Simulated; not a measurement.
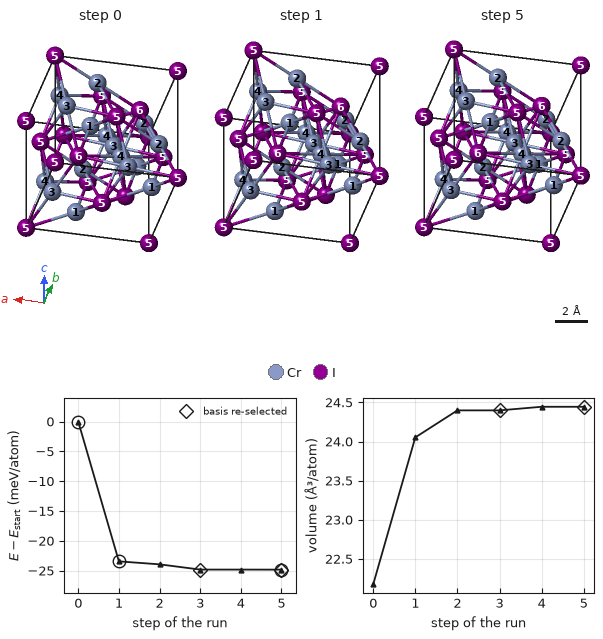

Frames of a relaxation of crystalline Cr2I (built on the cubic Laves (C15)_227 type), marked on the history of the run. Style: ball-and-stick. Shown: the conventional cell (4 times the calculation's cell), from a free direction. Lengths and directions refer to the drawn axes.

Case: cubic Laves (C15) type (Fd-3m, No. 227).

The calculation used DFT PBE, scalar-relativistic, plane waves, PAW.

Input
```yaml
crystal:
  lattice:
    - [0.0, 4.051887196, 4.051887196]
    - [4.051887196, 0.0, 4.051887196]
    - [4.051887196, 4.051887196, 0.0]
  atoms:
    - { symbol: Cr, position: [0.625, 0.625, 0.625], spin: 4.15 }
    - { symbol: Cr, position: [0.125, 0.625, 0.625], spin: 4.15 }
    - { symbol: Cr, position: [0.625, 0.625, 0.125], spin: 4.15 }
    - { symbol: Cr, position: [0.625, 0.125, 0.625], spin: 4.15 }
    - { symbol: I, position: [0.0, 0.0, 0.0] }
    - { symbol: I, position: [0.25, 0.25, 0.25] }
basis:
  ecutwfc: 420
kpoints:
  mp_grid: { grid: [8, 8, 8] }
hamiltonian:
  xc: pbe
scf:
  occupations: { method: gaussian, width: 0.1 }
output:
  forces: true
  stress: true
  eigenvalues: true
  populations: true
magnetization:
  spin_polarized: true
relax:
  adjacent_minimum: "off"
  f_tol: 0.01
  max_steps: 80
  cell: { stress_tol: 0.05 }
```

Run as
```bash
dft run input.yaml --threads 1 --pin off --max-ram 2560MiB --backend cpu --events-out ev --progress --plain --runs-dir out
```

**What happens along the run?**

The energy falls by 24.8 meV per atom in 3 accepted moves (5 points after the start). All forces vanish by symmetry, so only the cell relaxes. Pressure: 3.75 GPa at the start and 0.00 GPa at the end. The SCF was repeated twice at an unchanged geometry on a basis and grid sized afresh for the cell, which shifted the energy by 0.9 meV per atom at most. No atom moves by more than 0.005 Å relative to the cell. Cell: a = b = c 8.104 → 8.371 Å (+3.3 %). Volume +10.2 %. Near-neighbour distances that change, for instance: Cr1–I5 3.360 → 3.471 Å. The space group stays Fd-3m (No. 227). The run may lie on a higher electronic state than the lowest, so the end point isn't shown to be the ground-state structure. Cost: 5 min on 1 thread of Arm Neoverse V1, with other jobs on the host, peak memory 0.7 GiB. Energy changes below include the shifts from bases selected anew. From step 0 to 1: volume +8.5 %, energy −23.4 meV per atom. From step 1 to 5: volume +1.6 %, energy −1.4 meV per atom.
